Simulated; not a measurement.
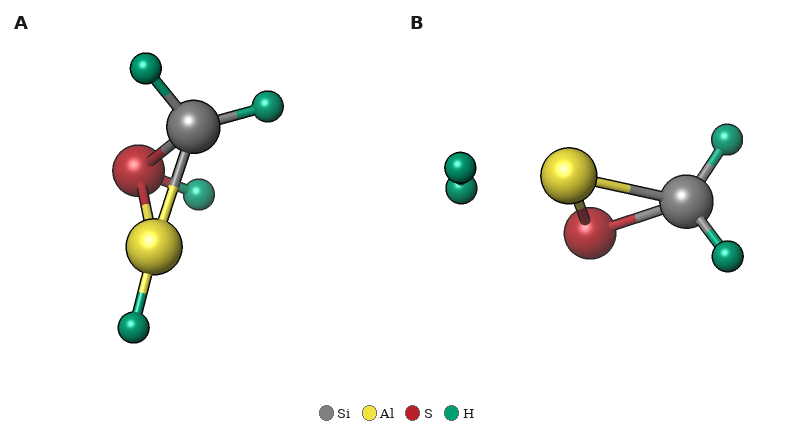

2 stationary structures of one formula. State: charge +1, singlet. Geometries: PBE0-D4/def2-TZVP. Electronic energies: PBE-D4/def2-TZVPP, without zero-point energy. No frequency run is at hand to confirm each as a minimum. Each is one conformer, not always the lowest.

Question: Which structure is the most stable?

Answer: A is lowest (C1); B lies 92.6 kJ/mol above it.

Time and hardware: of two timed runs behind this (PBE-D4/def2-TZVPP; inputs of 7 atoms), the shorter took 2.1 s of wall time and the longer 2.2 s, on 2 threads of Arm Neoverse V2. The hosts were shared, and the program was a development build.
